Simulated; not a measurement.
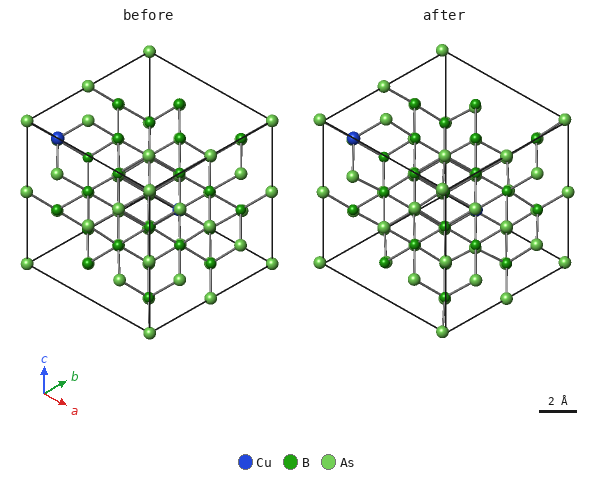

The structure of a defect cell of composition Cu2B30As32 before (left) and after (right) a relaxation, at one scale.

Style: ball-and-stick. Shown: the cell of the calculation (origin shifted), from a free direction.

Level of theory: DFT, PBEsol, PAW, plane waves. Set-up: plane-wave cutoff 420 eV; k-point mesh 1 × 1 × 1; mesh shifted by (0.25, 0.25, 0.25); collinear spin; atoms relaxed in a fixed cell; force threshold 0.03 eV/Å; at most 80 steps.

> Describe what moved and what it gained.

Over 4 accepted moves (5 points after the start) the energy falls by 3.536 eV per cell of the calculation. The largest force component goes from 3.8 to 0.011 eV/Å. The line search rejected the trial step at point 2 of the run. The largest move is that of an As atom, 0.21 Å along [−3 −3 2]. Largest moves by element: As 0.21 Å, B 0.09 Å, Cu 0.07 Å. The cell stays as it was. Near-neighbour distances that change, for instance: As–As 3.294 → 3.646 Å, As–Cu 1.985 → 2.233 Å, As–Cu 2.044 → 2.233 Å, As–Cu 2.070 → 2.233 Å. Bond angles that change, for instance: Cu–As–B 111.7° → 104.9°, As–B–As 112.1° → 105.3°, As–B–As 114.0° → 107.4°. The program noted that the starting moments weren't kept.

A run of the PBEsol relaxation behind this (64 atoms in its input) needed 6.4 s of wall time on one NVIDIA GB200 GPU, with 8 threads of Arm Neoverse V2. Command: `dft run in.yaml --threads 8 --pin off --max-ram 118750MiB --runs-dir r --events-out ev --progress --plain --backend cuda --devices 0, --max-vram 170GiB`. The host was shared, so the time is rough. The program was a development build.
